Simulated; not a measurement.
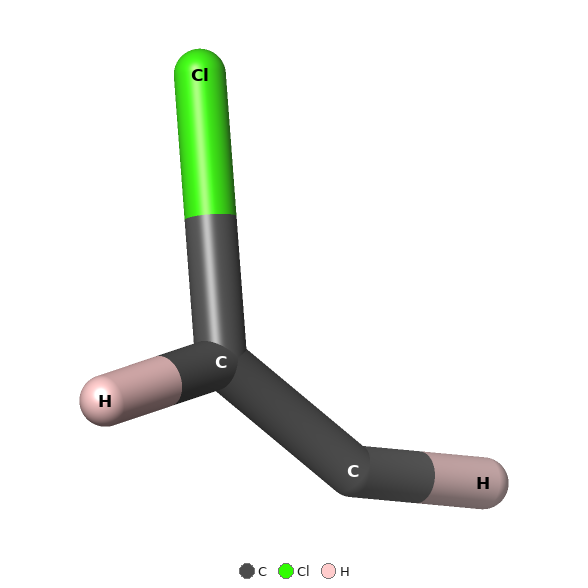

State: neutral, doublet. Geometry: atoms displaced at random (about 0.03 Å) from a stationary point of GFN2-xTB. Method: UKS PBE0-D4/def2-TZVPP.

What does the calculation give?

The species is C₂H₂Cl (`[H]/[C]=C\Cl`).
- dipole moment: 1.70 D
- HOMO energy (Kohn–Sham orbital): −7.67 eV
- ⟨S²⟩ of the determinant: 0.765

The PBE0-D4/def2-TZVPP run behind this (5 atoms in its input) took 1.2 s on 4 threads (processor not recorded). The program was a development build.
